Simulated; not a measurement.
A series of calculations on Si₂PH₇

### Relaxation

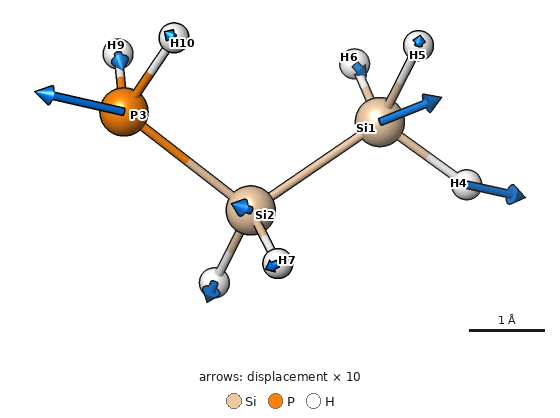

This is a relaxation of Si2PH7. The starting structure is drawn; blue arrows show the displacements, 10 times their true length. The two geometries are superimposed by the best rigid fit.

The picture is a ball-and-stick view, seen at a tilt.

The run was meant to prepare an end point of a later path (inversion) calculation, from a guessed geometry; whether the relaxed structure still is that end point isn't judged here.

Level of theory: RKS B3LYP-D4/def2-SVPD. (no spin polarisation; force threshold 0.015 eV/Å; at most 40 steps)

> Which element moves most?

Phosphorus: up to 0.13 Å, against 0.10 Å for hydrogen.

> Describe the change and its energy.

The atom that moves furthest after the best rigid fit is the P atom (0.13 Å). By element the largest moves are P 0.13 Å, H 0.10 Å, Si 0.09 Å. Some distances before and after: Si–Si 2.235 → 2.350 Å, P–Si 2.198 → 2.287 Å, H–Si 1.450 → 1.493 Å, H–Si 1.522 → 1.492 Å. Bond angles that change, for instance: Si–P–H 100.4° → 94.6°, H–Si–H 104.5° → 108.7°, Si–Si–H 113.1° → 109.3°. Over 5 geometry steps the energy falls by 21.5 kJ/mol. Largest force component: 1.8 eV/Å at the start, 0.005 eV/Å at the end. Cost: 13 s on 2 threads of Intel(R) Xeon(R) 6975P-C (Granite Rapids), on a shared host, peak memory 0.32 GiB.

### Relaxation

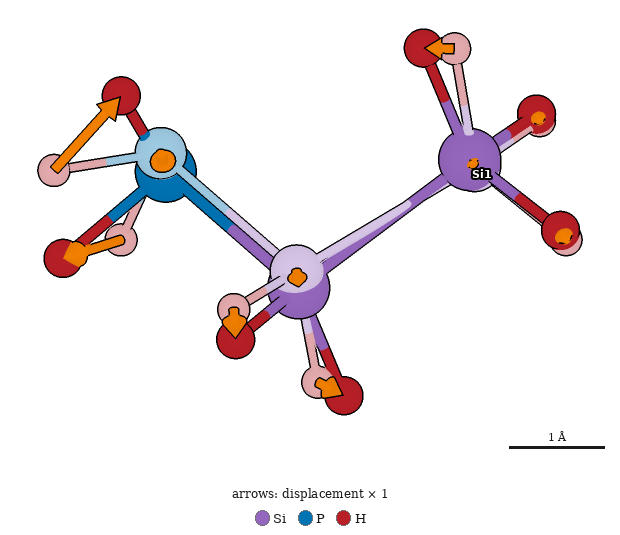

A relaxation of Si2PH7. The starting structure is drawn faded, the final one solid; orange arrows show the displacements, at their true length. The two geometries are superimposed by the best rigid fit.

The picture is a ball-and-stick view, seen at a tilt.

The run was meant to prepare an end point of a later path (inversion) calculation, from a guessed geometry; whether the relaxed structure still is that end point isn't judged here.

Theory: RKS B3LYP-D4/def2-SVPD.

Input file:
```yaml
crystal:
  periodic: [false, false, false]
  atoms:
    - { symbol: Si, position_ang: [-1.1683, 0.6333, -0.6357] }
    - { symbol: Si, position_ang: [0.2197, -1.043, -0.1253] }
    - { symbol: P, position_ang: [1.8428, -0.3437, 1.1822] }
    - { symbol: H, position_ang: [-2.243, 0.2148, -1.5336] }
    - { symbol: H, position_ang: [-0.4867, 1.764, -1.3655] }
    - { symbol: H, position_ang: [-1.8172, 1.2635, 0.5884] }
    - { symbol: H, position_ang: [0.8676, -1.6018, -1.3502] }
    - { symbol: H, position_ang: [-0.4542, -2.1124, 0.5843] }
    - { symbol: H, position_ang: [1.83634, -1.37998, 2.18217] }
    - { symbol: H, position_ang: [2.94909, -0.85165, 0.48163] }
basis:
  gaussian: { orbitals: def2-SVPD }
hamiltonian:
  xc: b3lyp
  dispersion: d4
relax:
  f_tol: 0.015
  max_steps: 40
```

Launched with:
```bash
dft run input.yaml --threads 2 --pin off --max-ram 3072MiB --backend cpu --events-out ev --progress --plain --runs-dir out
```

### Atoms of which element are displaced furthest, and by how much?

Hydrogen: up to 1.07 Å, against 0.43 Å for phosphorus.

### What happened in the run?

The atom that moves furthest after the best rigid fit is H10 (1.07 Å). By element the largest moves are H 1.07 Å, P 0.43 Å, Si 0.24 Å. Near-neighbour distances that change, for instance: Si1–Si2 2.235 → 2.352 Å, Si2–P3 2.198 → 2.286 Å, Si2–H8 1.450 → 1.493 Å, Si1–H6 1.522 → 1.491 Å. Among the angles between lasting bonds that change: P3–Si2–H7 106.6° → 112.9°, Si2–P3–H10 99.8° → 94.3°, Si2–P3–H9 100.4° → 95.1°. Among other motions, groups turn about Si2–P3 by about 60°. Over 12 accepted moves (16 points after the start) the energy falls by 0.322 eV. Largest force component: 1.9 eV/Å at the start, 0.0097 eV/Å at the end. The line search rejected the trial steps at points 4, 10, 12, 15 of the run, counted from 0. The forces were under the threshold at step 13 (counted from 0), but the run went on from there. Cost: 34 s on 2 threads of Intel(R) Xeon(R) 6975P-C (Granite Rapids) (shared host), peak memory 0.32 GiB.

### Path

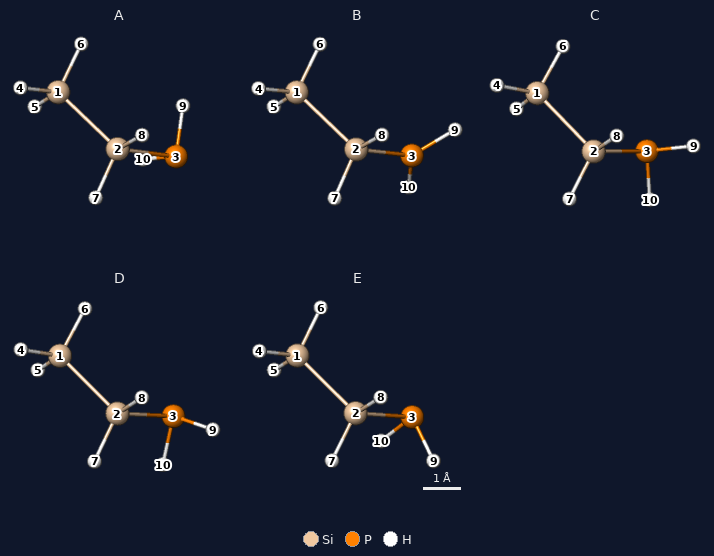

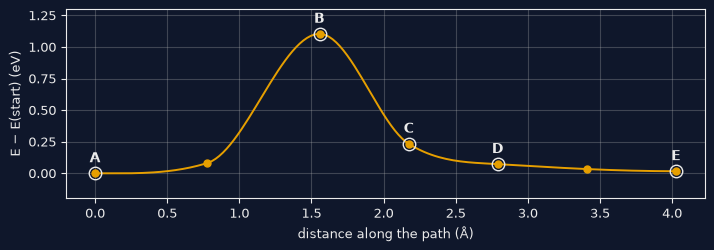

A search for the minimum-energy path of Si$_{2}$PH$_{7}$ by the nudged elastic band. Images are numbered from 0 (start) to 6 (end). Frames A to E are images 0, 2, 3, 4, 6. Style: ball-and-stick. Shown from a free direction.

Method: RKS B3LYP-D4/def2-SVPD. Run with 5 movable images; climbing image; force threshold 0.05 eV/Å; iteration limit 60; starting path through a guess of the saddle point.

**Describe the mechanism and the energy profile.**

The motion is an umbrella inversion at P3. No bond forms or breaks between the ends. Among the angles between lasting bonds that change up to the highest image: Si2–P3–H9 94.6° → 123.6°, H9–P3–H10 93.6° → 112.6°. Forward barrier 1.10 eV, backward barrier 1.09 eV, with image 2 at the top; the reaction energy is +0.02 eV. The band converged in 20 iterations. The largest component of the band force went from 20 to 0.03 eV/Å. The climbing image converged on the top of the path. Its vibrational analysis gives 2 imaginary modes over 30i cm⁻¹, so it isn't confirmed as a transition state.
